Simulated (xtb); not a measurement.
**Run report: GeH$_{3}$ClO$_{3}$, geometry relaxation (part 1 of 2)**

- system: GeH$_{3}$ClO$_{3}$, SMILES [OH][Ge]([OH])([OH])[Cl]
- method: GFN-FF (xtb 6.7.1 later snapshot)

The geometry comes from this level: PBE0-D4/def2-TZVP.

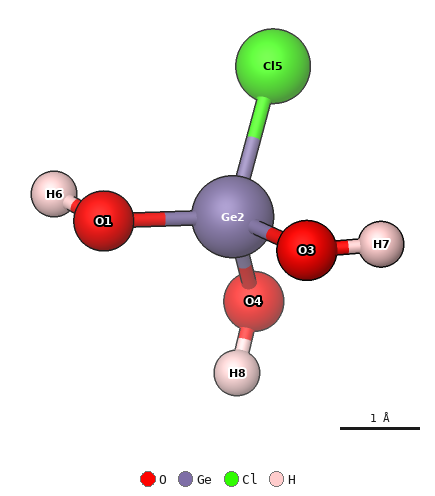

*The starting structure (ball-and-stick view, seen at a tilt; atoms are numbered from 1 in the order of the input). Sticks mark near contacts.*

Bond lengths as drawn: Cl–Ge 2.13 Å, Ge–O 1.75 to 1.76 Å and H–O 0.96 Å.

The input (mol.coord):
```
$coord
     -1.727776595745      2.236301895882      1.582645629374  o
      0.151178089970      0.260593232586     -0.283269946081  ge
      2.929264465782     -0.016251644672      1.482868089994  o
     -1.278588695922     -2.673773493733     -0.906123676758  o
      0.814094014489      1.799019270644     -3.939889997232  cl
     -3.242581057245      2.764858292940      0.733024763742  h
      4.229962957362     -0.923131211880      0.598665236281  h
     -1.701509402613     -3.555141758258      0.626255237701  h
$end
```

Run on 1 thread of Arm Neoverse V2, 24 GiB of memory available, shared host.

Command:
```bash
xtb mol.coord --gff --opt tight > mol.out 2> xtb.err
```

Output:
```
* xtb version 6.7.1
   ID    Z sym.   atoms
    1    8 o      1, 3, 4
    2   32 ge     2
    3   17 cl     5
    4    1 h      6-8

           -------------------------------------------------
          |                Calculation Setup                |
           -------------------------------------------------

          program call               : xtb mol.coord --gff --opt tight
          coordinate file            : mol.coord
          omp threads                :                     1

          ==================== Thresholds ====================
          CN  :   150.00000
          rep :   500.00000
          disp:  2500.00000
          HB1 :   250.00000
          HB2 :   450.00000

          Pauling EN used:
          Z : 1  EN :  2.20
          Z : 8  EN :  3.44
          Z :17  EN :  3.16
          Z :32  EN :  2.01
          electric field strengths (au): 0.000

           -------------------------------------------------
          |           Force Field Initialization            |
           -------------------------------------------------

          distances ...
          ----------------------------------------
          generating topology and atomic info file ...
          pair mat ...
          computing topology distances matrix with Floyd-Warshall algo ...
          making topology EEQ charges ...
          #fragments for EEQ constrain: 1
          ----------------------------------------
          generating topology and atomic info file ...
          pair mat ...
          computing topology distances matrix with Floyd-Warshall algo ...
          making topology EEQ charges ...
          #fragments for EEQ constrain: 1
          rings ...
          # BATM   24
          # H in HB   3

  atom   neighbors  erfCN metchar sp-hybrid imet pi  qest     coordinates
    1  o       2    1.92   0.00         3    0    0  -0.422   -1.727777    2.236302    1.582646
    2  ge      4    3.50   0.02         3    0    0   0.503    0.151178    0.260593   -0.283270
    3  o       2    1.92   0.00         3    0    0  -0.422    2.929264   -0.016252    1.482868
    4  o       2    1.91   0.00         3    0    0  -0.422   -1.278589   -2.673773   -0.906124
    5  cl      1    0.97   0.00         0    0    0  -0.057    0.814094    1.799019   -3.939890
    6  h       1    0.98   0.01         0    0    0   0.273   -3.242581    2.764858    0.733025
    7  h       1    0.98   0.01         0    0    0   0.273    4.229963   -0.923131    0.598665
    8  h       1    0.98   0.01         0    0    0   0.273   -1.701509   -3.555142    0.626255

          #atoms :   8
          #bonds :   7
          #angl  :   9
          #tors  :   9
          #nmol  :   1
          #optfrag :   1
           -------------------------------------------------
          |                   G F N - F F                   |
          |          A general generic force-field          |
          |                  Version 1.0.3                  |
           -------------------------------------------------
          Number of HB bonds (bound hydrogen)     9
          Number of HB bonds (unbound hydrogen)   9
          Number of XB bonds                      0

 E+G (total)                   0 d,  0 h,  0 min,  0.000 sec
 distance/D3 list               ...        0 min,  0.000 sec (  0.965%)
 non bonded repulsion           ...        0 min,  0.000 sec (  5.352%)
 dCN                            ...        0 min,  0.000 sec (  9.148%)
 EEQ energy and q               ...        0 min,  0.000 sec ( 11.281%)
 D3                             ...        0 min,  0.000 sec (  9.101%)
 EEQ gradient                   ...        0 min,  0.000 sec (  2.945%)
 bonds                          ...        0 min,  0.000 sec (  9.297%)
 bend and torsion               ...        0 min,  0.000 sec ( 12.268%)
 bonded ATM                     ...        0 min,  0.000 sec (  3.097%)
 HB/XB (incl list setup)        ...        0 min,  0.000 sec ( 25.863%)

         :::::::::::::::::::::::::::::::::::::::::::::::::::::
         ::                     SUMMARY                     ::
         :::::::::::::::::::::::::::::::::::::::::::::::::::::
         :: total energy              -0.788374949424 Eh    ::
         :: gradient norm              0.030693423929 Eh/a0 ::
         ::.................................................::
         :: bond energy               -0.666975821966 Eh    ::
         :: angle energy               0.016481232353 Eh    ::
         :: torsion energy             0.000317526690 Eh    ::
         :: repulsion energy           0.071379425468 Eh    ::
         :: electrostat energy        -0.206283592440 Eh    ::
         :: dispersion energy         -0.003266959701 Eh    ::
         :: HB energy                 -0.000000110918 Eh    ::
         :: XB energy                  0.000000000000 Eh    ::
         :: bonded atm energy         -0.000026648910 Eh    ::
         :: external energy            0.000000000000 Eh    ::
         :: add. restraining           0.000000000000 Eh    ::
         :: total charge               0.000000000000 e     ::
         :::::::::::::::::::::::::::::::::::::::::::::::::::::

      -----------------------------------------------------------
     |                   =====================                   |
     |                        A N C O P T                        |
     |                   =====================                   |
     |               Approximate Normal Coordinate               |
     |                Rational Function Optimizer                |
      -----------------------------------------------------------

          ...................................................
          :                      SETUP                      :
          :.................................................:
          :   optimization level             tight          :
          :   max. optcycles                   200          :
          :   ANC micro-cycles                  20          :
          :   degrees of freedom                18          :
          :.................................................:
          :   RF solver                   davidson          :
          :   write xtbopt.log                true          :
          :   linear?                        false          :
          :   energy convergence         0.1000000E-05 Eh   :
          :   grad. convergence          0.8000000E-03 Eh/α :
          :   maximum RF displ.          1.0000000          :
          :   Hlow (freq-cutoff)         0.1000000E-01      :
          :   Hmax (freq-cutoff)         5.0000000          :
          :   S6 in model hess.         20.0000000          :
          ...................................................

generating ANC from exact Hessian ...
Using GFN-FF Lindh-Hessian
 Shifting diagonal of input Hessian by    1.7905910552216686E-003
 Lowest  eigenvalues of input Hessian
    0.000000    0.000000    0.000000    0.000000    0.000000    0.000000
    0.010000    0.015402    0.016187    0.018849    0.038964    0.057036
    0.073411    0.113436    0.150525    0.212962    0.469298    0.498057
 Highest eigenvalues
    0.901951    1.135169    1.439358    1.515256    1.601813    1.656145

........................................................................
.............................. CYCLE    1 ..............................
........................................................................
     iter. time                 ...        0 min,  0.000 sec
 * total energy  :    -0.7883749 Eh     change        0.0000000E+00 Eh
   gradient norm :     0.0306934 Eh/α   predicted     0.0000000E+00 (   0.00%)
   displ. norm   :     0.4223243 α      lambda       -0.6772971E-02
   maximum displ.:     0.3820021 α      in ANC's #4, #6, #3, ...

........................................................................
.............................. CYCLE    2 ..............................
........................................................................
     iter. time                 ...        0 min,  0.000 sec
 * total energy  :    -0.7923533 Eh     change       -0.3978321E-02 Eh
   gradient norm :     0.0131557 Eh/α   predicted    -0.3990492E-02 (   0.31%)
   displ. norm   :     0.1882305 α      lambda       -0.1438746E-02
   maximum displ.:     0.1365222 α      in ANC's #6, #3, #7, ...

........................................................................
.............................. CYCLE    3 ..............................
........................................................................
     iter. time                 ...        0 min,  0.000 sec
 * total energy  :    -0.7933185 Eh     change       -0.9652493E-03 Eh
   gradient norm :     0.0157073 Eh/α   predicted    -0.7448605E-03 ( -22.83%)
   displ. norm   :     0.1520248 α      lambda       -0.7959350E-03
   maximum displ.:     0.1096207 α      in ANC's #6, #7, #4, ...

........................................................................
.............................. CYCLE    4 ..............................
........................................................................
     iter. time                 ...        0 min,  0.000 sec
 * total energy  :    -0.7938278 Eh     change       -0.5093288E-03 Eh
   gradient norm :     0.0091338 Eh/α   predicted    -0.4071671E-03 ( -20.06%)
   displ. norm   :     0.0773517 α      lambda       -0.2027277E-03
   maximum displ.:     0.0583715 α      in ANC's #7, #6, #4, ...

........................................................................
.............................. CYCLE    5 ..............................
........................................................................
     iter. time                 ...        0 min,  0.000 sec
 * total energy  :    -0.7939656 Eh     change       -0.1377765E-03 Eh
   gradient norm :     0.0036278 Eh/α   predicted    -0.1019701E-03 ( -25.99%)
   displ. norm   :     0.0617013 α      lambda       -0.8965247E-04
   maximum displ.:     0.0407799 α      in ANC's #7, #3, #4, ...

........................................................................
.............................. CYCLE    6 ..............................
........................................................................
     iter. time                 ...        0 min,  0.000 sec
 * total energy  :    -0.7940268 Eh     change       -0.6115900E-04 Eh
   gradient norm :     0.0016971 Eh/α   predicted    -0.4499613E-04 ( -26.43%)
   displ. norm   :     0.0773321 α      lambda       -0.4197288E-04
   maximum displ.:     0.0567384 α      in ANC's #3, #7, #9, ...

........................................................................
.............................. CYCLE    7 ..............................
........................................................................
     iter. time                 ...        0 min,  0.000 sec
 * total energy  :    -0.7940582 Eh     change       -0.3140552E-04 Eh
   gradient norm :     0.0021508 Eh/α   predicted    -0.2104314E-04 ( -33.00%)
   displ. norm   :     0.0105862 α      lambda       -0.7365230E-05
   maximum displ.:     0.0067951 α      in ANC's #7, #6, #4, ...
```

The xtb run behind this (8 atoms in its input) needed 0.01 s on one thread of Arm Neoverse V2. The machine was shared with other jobs.
